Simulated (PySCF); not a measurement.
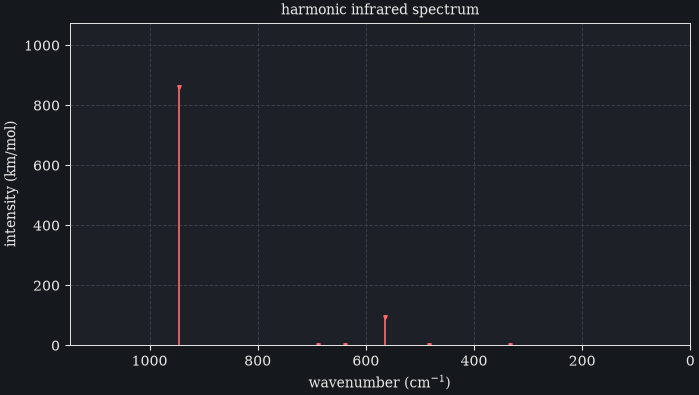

Unscaled harmonic wavenumbers and double-harmonic intensities, PBE0/def2-SVP in PySCF 2.14.0, isolated molecule. Structures are the lowest points that the searches found. Degenerate modes count as one line, with their intensities summed.

Question: Whose IR spectrum is this?
A. SeF₆, singlet
B. AsF₅, singlet
C. ClF₆⁺, singlet

Answer: Option C. It has its most intense lines at 945.7 and 564.3 cm⁻¹.

Known limits of this run: double-zeta basis on some or all atoms.

Time and hardware: 3 of the runs behind this (PySCF; inputs of 6 to 7 atoms) took 35 to 50 s of wall time each, on 2 to 4 threads of Arm Neoverse V1 or Arm Neoverse V2. The hosts were shared with other jobs.
